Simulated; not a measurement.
# Bands, cutoff and cost in G0W0 for TeMoS (2H monolayer)

How do accuracy and time trade against each other in G0W0 on TeMoS (2H monolayer)?

Main program and level: unnamed code; G0W0 on PBE, plane waves, PAW; PAW set soft_1.

## 1. The structure

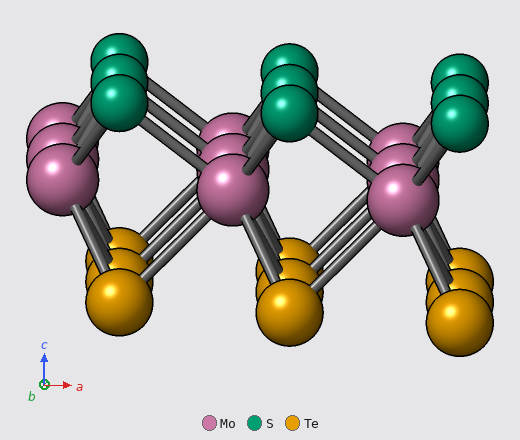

The cell as given, nearly edge on (molybdenum pink, sulfur teal, tellurium orange). 3×3×1 cells are drawn.

The cell holds 3 atoms: 1 Mo, 1 S and 1 Te. Its edges and angles: a = 3.327 Å, b = 3.327 Å, c = 30.000 Å, α = 90.0°, β = 90.0°, γ = 120.0°. Vacuum lies along c.

The structure was relaxed with PBE-D3(BJ). The runs that relaxed it are not among those shown. Spin-orbit coupling is left out unless a step names it. The Coulomb interaction is cut off across the vacuum.

## 2. 141 empty bands, screening to 36 eV

G0W0 replaces the xc potential by the self-energy, built once from these orbitals. Only a window of levels is corrected, while the sums run over the empty bands that the input names. This step takes PAW set soft_1 files.

input.yaml reads:

```yaml
crystal:
  lattice:
    - [3.3267677371, 0.0, 0.0]
    - [-1.6633838686, 2.8810653728, 0.0]
    - [0.0, 0.0, 30.0]
  atoms:
    - { symbol: Mo, position: [0.3333333333, 0.6666666667, 0.5072025434] }
    - { symbol: S, position: [0.6666666667, 0.3333333333, 0.5565121321] }
    - { symbol: Te, position: [0.6666666667, 0.3333333333, 0.4434878679] }
  periodic: [true, true, false]
kpoints:
  mp_grid: { grid: [6, 6, 1] }
hamiltonian:
  xc: pbe
  pseudopotentials: { kind: paw, paw: { folder: soft_1 } }
scf:
  occupations: { method: fixed }
gw:
  n_empty_bands: 141
  ecut_chi: 36
  qp_bands: [v2, c2]
  qp_kpoints: band_edges
  screening: { model: contour_deformation }
```

On the command line:

```
> dft run input.yaml --threads 8 --pin off --max-ram 17510MiB --backend cpu --events-out ev --progress --plain --runs-dir out
```

Numbers of over 12 decimals in the logs are rounded to 6 here.

The program printed:

```text
Engine: dft, aarch64-unknown-linux-gnu
Pseudopotentials: kind: paw
Pseudopotential: Mo, paw, valence charge 14, recommended cutoff 420 eV (normal), soft_1/Mo.paw
Pseudopotential: S, paw, valence charge 6, recommended cutoff 420 eV (normal), soft_1/S.paw
Pseudopotential: Te, paw, valence charge 16, recommended cutoff 420 eV (normal), soft_1/Te.paw
Functional definition: PBE
  parameter kappa = 0.804
  parameter beta = 0.066725
  exchange = pbe_x(kappa = kappa, mu = beta*pi^2/3)
  correlation = pbe_c(beta = beta)
Crystal: 3 atoms, lattice volume = 287.539 Å³
Basis set: ecut = 420 eV, 5705 PW (Γ)
Bands: 22, of which v1, the nominal top of the filled ones, is band 18 counted from 1 (17 counted from 0)
Symmetry: 6 space group operations
Space group: P3m1 (ITA 156), of the structure as read, at distance tolerance 6.6e-5 Å
k-points: 7 of 36 (time reversal used)
Non-local potential: Mo, projectors of the file, l = 0: 3, l = 1: 2, l = 2: 2, l = 3: 1
Non-local potential: S, projectors of the file, l = 0: 2, l = 1: 2, l = 2: 1
Non-local potential: Te, projectors of the file, l = 0: 2, l = 1: 2, l = 2: 2, l = 3: 1
PAW form: soft (Blöchl's): semilocal exchange-correlation on the pseudo side does not see the compensation charge
PAW one-centre angular grid: Mo, 590 points (default); XC on 64 Gauss nodes
PAW one-centre angular grid: S, 110 points (default); XC on 64 Gauss nodes
PAW one-centre angular grid: Te, 590 points (default); XC on 64 Gauss nodes
Initial density: superposition of atomic densities (neutral atoms: chi_scale 0, normalization atom)
Initial wavefunctions: pseudopotential atomic-orbital guess
Functional: x = pbe(κ = 0.804, μ = 0.219515), c = pbe(β = 0.066725)
SCF iter   1: F=—  HF=-12840.834039 eV  |F-HF|=—  |Δ(HF+E_count)|=         —  Δρ=3.16e-2  dr2=5.44e0  ethr=3.10e-3  ⟨swp⟩=7.9  Hψ=953  notcnv=0  defer=13
preconditioner: auto → Resta (q_TF=auto, 1.930 Å⁻¹)  ε∞=2.3  [insulator: Δε(μ)=1.600 eV  Ē_g=8.053 eV  n_scr=18 (ndim 8)  ℏωp=9.3 eV  f_vac=0.747  ε∞_Penn≈2.3  vacuum switching on, ρ_ref=4.7e-3 e/Å³]
SCF iter   2: F=—  HF=-12840.412011 eV  |F-HF|=—  |Δ(HF+E_count)|=   4.22e-1  Δρ=2.22e-2  dr2=6.89e0  ethr=3.10e-3  ⟨swp⟩=5.1  Hψ=489  notcnv=0  defer=13
SCF iter   3: F=—  HF=-12839.750716 eV  |F-HF|=—  |Δ(HF+E_count)|=   6.61e-1  Δρ=9.23e-3  dr2=5.11e-1  ethr=3.10e-3  ⟨swp⟩=4.9  Hψ=377  notcnv=0  defer=13
SCF iter   4: F=—  HF=-12839.721688 eV  |F-HF|=—  |Δ(HF+E_count)|=   2.90e-2  Δρ=6.17e-3  dr2=4.09e-1  ethr=1.42e-3  ⟨swp⟩=3.7  Hψ=283  notcnv=0  defer=13
SCF iter   5: F=—  HF=-12839.683174 eV  |F-HF|=—  |Δ(HF+E_count)|=   3.85e-2  Δρ=2.17e-3  dr2=9.12e-3  ethr=1.14e-3  ⟨swp⟩=2.9  Hψ=198  notcnv=0  defer=13
SCF iter   6: F=—  HF=-12839.688351 eV  |F-HF|=—  |Δ(HF+E_count)|=   5.18e-3  Δρ=1.26e-3  dr2=6.76e-3  ethr=2.53e-5  ⟨swp⟩=3.7  Hψ=397  notcnv=0  defer=14
SCF iter   7: F=—  HF=-12839.687696 eV  |F-HF|=—  |Δ(HF+E_count)|=   6.56e-4  Δρ=7.64e-4  dr2=2.93e-3  ethr=1.88e-5  ⟨swp⟩=4.0  Hψ=329  notcnv=0  defer=14
SCF iter   8: F=—  HF=-12839.687213 eV  |F-HF|=—  |Δ(HF+E_count)|=   4.82e-4  Δρ=2.90e-4  dr2=4.21e-4  ethr=8.13e-6  ⟨swp⟩=2.6  Hψ=213  notcnv=0  defer=14
SCF iter   9: F=—  HF=-12839.687151 eV  |F-HF|=—  |Δ(HF+E_count)|=   6.22e-5  Δρ=6.11e-5  dr2=2.30e-5  ethr=1.17e-6  ⟨swp⟩=3.1  Hψ=270  notcnv=0  defer=14
SCF iter  10: F=—  HF=-12839.687146 eV  |F-HF|=—  |Δ(HF+E_count)|=   4.81e-6  Δρ=1.10e-5  dr2=5.65e-7  ethr=6.40e-8  ⟨swp⟩=3.1  Hψ=294  notcnv=0  defer=14
SCF iter  11: F=-12839.687146 eV  HF=-12839.687146 eV  |F-HF|=3.91e-8  |Δ(HF+E_count)|=   1.46e-8  Δρ=3.43e-6  dr2=4.88e-8  ethr=2.78e-10  ⟨swp⟩=13.6  Hψ=1070  notcnv=0
SCF 1 converged in 11 iterations: F = -12839.687146 eV  dr2 = 4.88e-8
  greatest PAW one-centre occupation: 0.999 electrons in one spin orbital (limit 2), on the Mo atom at site 0 (counted from 0), in its partial waves of l = 0
NSCF: frozen V_eff on 7 k-points
G₀W₀ screening: q 1/7
[... further progress lines ...]
SCF converged after 11 iterations
Free energy (F): -12839.687146 eV
Harris-Foulkes:  -12839.687146 eV  (|F-HF|=3.91e-8)
Internal energy: -12839.687146 eV  (E = F + TS)
E sigma→0 (E₀):  -12839.687146 eV
Fermi energy:    -5.164833 eV
--- Per-component energies (eV) ---
  E_band       = -973.709867
  E_kinetic    = 701.011550
  E_local      = -74984.180692  (includes V_loc(G=0)·N_el)
  E_nonlocal   = 249.825899
  E_hartree    = 37015.383990
  E_xc         = -387.704250
  E_vxc        = -404.548355  (∫ρ·V_xc dr)
  E_paw        = -8492.453882  (= ΣΔE_a)
  E_vpaw       = -566.590678  (= ΣTr[D̂ρ^β])
  E_aug_tail   = 0.000137  (compensation charges beyond the density's cutoff)
  E_ewald      = 33058.430103
  E_smearing   = -0.000000  (= −TS)
  E_closure    = -0.000000  (closes the sum)
  Σ components = -12839.687146   (vs F -12839.687146, Δ=0.00e0)
--- Band table (eV; the first three rows and the last of 7) ---
  k-point 0: bands = [... 14 lower, -7.7580, -6.0837, -6.0837, -5.1648, -2.5542, -2.5542, -1.4221, -1.4221]
  k-point 1: bands = [... 14 lower, -7.6785, -6.6324, -6.2975, -5.3850, -3.2156, -2.7008, -2.5838, -1.6843]
  k-point 2: bands = [... 14 lower, -7.9679, -7.1849, -6.0796, -5.9946, -3.7672, -3.2641, -2.1286, -1.4130]
  k-point 6: bands = [... 14 lower, -8.5797, -8.3231, -7.2640, -5.4850, -3.9720, -3.0127, -2.2488, -0.8916]
--- G₀W₀: contour deformation, 7 samples at zero and on the imaginary axis and 1 off it, 36 q-points, 141 empty bands' worth ---
  eigenvalues of the whole cell's RPA ε∞ on this k-mesh (on a slab, of 1 + 4πα/V) = 1.1845, 4.8663, 4.8663; static W/v taken at q = 0 is 0.416554
  gw.qp_kpoints: band_edges: 7 of 7 stored k-points solved, in 1 pass; an edge of the gap read off the rows below is read off those points alone
    ik  band        ε_KS         Σx   Σc(E_QP)       V_xc       Z   E_QP_lin       E_QP  E_QP is
     0    17     -6.0837   -19.9423     1.3720   -19.0678  0.7112    -5.5929    -5.5862  root
     0    18     -5.1648   -17.9824     1.2107   -17.0683  0.7119    -4.8704    -4.8682  root
     0    19     -2.5542   -13.8099    -3.5953   -18.3860  0.7028    -1.5226    -1.5734  root
     0    20     -2.5542   -13.8099    -3.5953   -18.3860  0.7028    -1.5226    -1.5734  root
     1    17     -6.2975   -19.5546     1.5114   -18.4768  0.7075    -5.8700    -5.8640  root
     1    18     -5.3850   -18.4997     1.4622   -17.3466  0.7098    -5.0783    -5.0758  root
     1    19     -3.2156   -12.8740    -3.2822   -17.0455  0.7243    -2.2844    -2.3263  root
     1    20     -2.7008   -13.4884    -3.7608   -18.2193  0.7089    -1.6856    -1.7307  root
     2    17     -6.0796   -18.3269     1.6967   -16.8942  0.6996    -5.8182    -5.8157  root
     2    18     -5.9946   -18.5959     1.5685   -17.3370  0.7207    -5.6877    -5.6850  root
     2    19     -3.7672   -13.6739    -3.4050   -18.0126  0.7168    -2.7906    -2.8336  root
     2    20     -3.2641   -14.8696    -3.4496   -19.3328  0.7073    -2.1933    -2.2506  root
     3    17     -5.9202   -17.6828     1.5674   -16.3130  0.7102    -5.7239    -5.7226  root
     3    18     -5.6932   -17.5518     1.6095   -16.1372  0.7338    -5.4994    -5.4983  root
     3    19     -3.4323   -16.3211    -3.7712   -21.2269  0.6980    -2.2178    -2.2978  root
     3    20     -3.3414   -14.2227    -3.8517   -19.0406  0.7009    -2.3196    -2.3752  root
     4    17     -6.7425   -17.7882     1.9086   -16.0183  0.7139    -6.6043    -6.6039  root
     4    18     -5.6081   -18.8133     1.5563   -17.5870  0.7116    -5.2812    -5.2782  root
     4    19     -3.9668   -13.5190    -3.0845   -17.5165  0.7247    -3.0187    -3.0538  root
     4    20     -3.2055   -14.3376    -3.6569   -18.9874  0.7068    -2.1545    -2.2126  root
     5    17     -7.0381   -18.1899     2.4696   -15.7934  0.7022    -6.9651    -6.9649  root
     5    18     -5.6244   -18.3845     1.1923   -17.5502  0.7125    -5.2698    -5.2664  root
     5    19     -3.7122   -14.3517    -3.3642   -18.6750  0.7114    -2.7076    -2.7530  root
     5    20     -3.1307   -15.6236    -3.9464   -20.6488  0.6943    -1.9742    -2.0519  root
     6    17     -7.2640   -18.9566     2.6087   -16.4870  0.6953    -7.1251    -7.1249  root
     6    18     -5.4850   -18.3485     0.7793   -17.9958  0.7126    -5.0626    -5.0584  root
     6    19     -3.9720   -15.6444    -3.3459   -20.0433  0.7060    -2.8618    -2.9189  root
     6    20     -3.0127   -13.4174    -3.5975   -17.9715  0.7151    -2.0082    -2.0562  root
```

It took 34 s on 8 threads of Arm Neoverse N1, shared host; peak memory 1.8 GiB; 4.1 min of CPU time.

Numbers from this step:

```yaml
bands_summed: 159
plane_waves_in_the_screening_matrix: 155
q_points_in_the_mesh: 36
g0w0_gap_on_the_mesh: 1.814 eV
k_of_the_valence_top: 0, 0, 0
k_of_the_conduction_bottom: 0.1667, 0.1667, 0
starting_gap_on_the_mesh: 1.193 eV
z_at_the_valence_top: 0.7119
z_at_the_conduction_bottom: 0.7247
least_direct_g0w0_gap_on_the_computed_points: 2.139 eV
```

The gap on the mesh goes from 1.19 eV to 1.81 eV, a correction of +0.62 eV. Between the two edge states, bare exchange in place of the xc potential would open the gap by 4.91 eV, and correlation takes back 4.30 eV.

## 3. 342 empty bands, screening to 65 eV

Another rung: the empty bands reach about as high as the screening cutoff, so the two stay in balance.

Changes to input.yaml since step 2:

```diff
@@ -17,5 +17,6 @@
   occupations: { method: fixed }
+  convergence: { dr2_threshold: 1.0e-10 }
 gw:
-  n_empty_bands: 141
-  ecut_chi: 36
+  n_empty_bands: 342
+  ecut_chi: 65.0
   qp_bands: [v2, c2]
```

The program printed:

```text
[...]
Crystal: 3 atoms, lattice volume = 287.539 Å³
Basis set: ecut = 420 eV, 5705 PW (Γ)
Bands: 22, of which v1, the nominal top of the filled ones, is band 18 counted from 1 (17 counted from 0)
Symmetry: 6 space group operations
[...]
k-points: 7 of 36 (time reversal used)
[...]
SCF iter   1: F=—  HF=-12840.834039 eV  |F-HF|=—  |Δ(HF+E_count)|=         —  Δρ=3.16e-2  dr2=5.44e0  ethr=3.10e-3  ⟨swp⟩=7.9  Hψ=953  notcnv=0  defer=13
[...]
SCF iter  15: F=-12839.687146 eV  HF=-12839.687146 eV  |F-HF|=7.28e-11  |Δ(HF+E_count)|=  9.09e-12  Δρ=4.62e-8  dr2=5.00e-11  ethr=1.00e-12  ⟨swp⟩=2.3  Hψ=424  notcnv=0
SCF 1 converged in 15 iterations: F = -12839.687146 eV  dr2 = 5.00e-11
[...]
NSCF: frozen V_eff on 7 k-points
G₀W₀ screening: q 1/7
[... further progress lines ...]
SCF converged after 15 iterations
Free energy (F): -12839.687146 eV
[...]
Internal energy: -12839.687146 eV  (E = F + TS)
E sigma→0 (E₀):  -12839.687146 eV
Fermi energy:    -5.164679 eV
[...]
--- Band table (eV; the first three rows and the last of 7) ---
  k-point 0: bands = [... 14 lower, -7.7578, -6.0836, -6.0836, -5.1647, -2.5540, -2.5540, -1.4219, -1.4219]
  k-point 1: bands = [... 14 lower, -7.6784, -6.6322, -6.2974, -5.3848, -3.2155, -2.7007, -2.5836, -1.6841]
  k-point 2: bands = [... 14 lower, -7.9678, -7.1847, -6.0794, -5.9944, -3.7671, -3.2640, -2.1285, -1.4128]
  k-point 6: bands = [... 14 lower, -8.5796, -8.3229, -7.2639, -5.4848, -3.9718, -3.0125, -2.2486, -0.8915]
[...]
0    17     -6.0836   -19.9424     1.0259   -19.0679  0.7037    -5.9329    -5.9322  root
     0    18     -5.1647   -17.9824     0.9159   -17.0683  0.7044    -5.1629    -5.1629  root
     0    19     -2.5540   -13.8099    -3.9096   -18.3860  0.6938    -1.8671    -1.8876  root
     0    20     -2.5540   -13.8099    -3.9096   -18.3860  0.6938    -1.8671    -1.8876  root
     1    17     -6.2974   -19.5547     1.1751   -18.4769  0.7001    -6.2006    -6.2002  root
     1    18     -5.3848   -18.4997     1.1603   -17.3466  0.7021    -5.3776    -5.3776  root
     1    19     -3.2155   -12.8740    -3.5925   -17.0455  0.7178    -2.6212    -2.6364  root
     1    20     -2.7007   -13.4884    -4.0626   -18.2193  0.7007    -2.0121    -2.0324  root
[...]
6    17     -7.2639   -18.9567     2.3264   -16.4870  0.6907    -7.4071    -7.4071  root
     6    18     -5.4848   -18.3487     0.4605   -17.9959  0.7058    -5.3774    -5.3771  root
     6    19     -3.9718   -15.6444    -3.6681   -20.0433  0.6977    -3.2203    -3.2411  root
     6    20     -3.0125   -13.4175    -3.8933   -17.9715  0.7081    -2.3321    -2.3518  root
```

The job ended after 2.5 min (8 threads; peak memory 4.6 GiB).

Numbers from this step:

```
bands summed                                 : 360
plane waves in the screening matrix          : 327
q-points in the mesh                         : 36
G0W0 gap on the mesh                         : 1.811 eV
k of the valence top                         : 0, 0, 0
k of the conduction bottom                   : 0.1667, 0.1667, 0
starting gap on the mesh                     : 1.193 eV
Z at the valence top                         : 0.7044
Z at the conduction bottom                   : 0.7182
least direct G0W0 gap on the computed points : 2.136 eV
```

Against the run with 6×6×1 mesh, 141 empty bands, screening to 36 eV, PAW set soft_1 files, the gap moves by −0.004 eV.

## 4. The runs together

Times are wall times on 8 threads of Arm Neoverse N1, shared host, good to a factor of about two.

| mesh | files | frequency | bands summed | cutoff (eV) | start (eV) | G0W0 (eV) | time | host memory (GiB) |
| --- | --- | --- | --- | --- | --- | --- | --- | --- |
| 6×6×1 | PAW set soft_1 | contour deformation | 159 | 36 | 1.193 | 1.814 | 34 s | 1.8 |
| 6×6×1 | PAW set soft_1 | contour deformation | 360 | 65 | 1.193 | 1.811 | 2.5 min | 4.6 |

How the two edges are built up, in eV (the quasiparticle level is the starting level plus Σx plus Σc less Vxc):

| run | edge | start | Σx | Σc | Vxc | Z | QP |
| --- | --- | --- | --- | --- | --- | --- | --- |
| 159 bands | valence top | -5.16 | -17.98 | 1.21 | -17.07 | 0.71 | -4.87 |
| 159 bands | conduction bottom | -3.97 | -13.52 | -3.08 | -17.52 | 0.72 | -3.05 |
| 360 bands | valence top | -5.16 | -17.98 | 0.92 | -17.07 | 0.70 | -5.16 |
| 360 bands | conduction bottom | -3.97 | -13.52 | -3.38 | -17.52 | 0.72 | -3.35 |

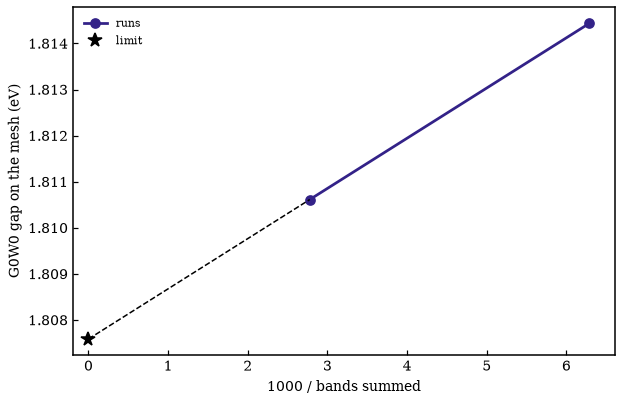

The gap against one over the number of bands; the dashed line carries the two highest rungs to the limit.

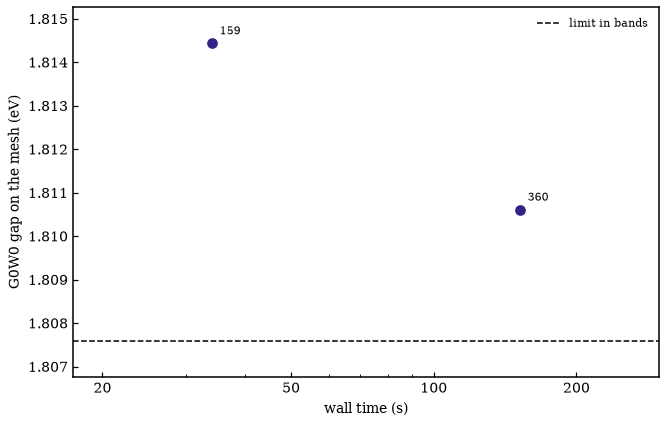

Result against wall time.

## 5. Outcome

| Quantity | Value |
| --- | --- |
| 159 bands, 36 eV | 1.814 eV |
| 360 bands, 65 eV | 1.811 eV |
| estimated limit in bands and cutoff | 1.81 eV |
| mesh and start | 6×6×1, PBE |

In words: A line in one over the bands through the two rungs gives 1.81 eV, −0.003 eV from the top rung; with two points alone it is an unchecked estimate. The rungs stand 0.01 eV (159 bands) and 0.00 eV (360 bands) from it. From 159 to 360 bands the gap moves by −0.004 eV while the time grows 4.5-fold. Σc changes by −0.29 eV at the valence top and −0.30 eV at the conduction bottom, so the levels themselves move more than the gap between them. The mesh in the plane is coarse for a sheet; gap and any exciton binding can still move on denser ones. The many-body steps are scalar-relativistic: spin-orbit coupling is not in them.

[Paths, hosts, dates, memory and timing lines, banners, echoed tables and standing remarks are left out of the program output.]

[Logs are printed without paths, hosts, clocks, repeated set-up lines and the standing remarks that a program may print on its own settings, such as how far it seeks lower states.]

[Runs of the session that timed out or met a known fault of the program may be left out.]

[Cells called generated may have been cut or substituted from an entry of the Crystallography Open Database or the Materials Project.]

[Hosts, paths, dates, database ids (printed as entryN), source tags and the programs' standing remarks are cut or masked in the printed files.]
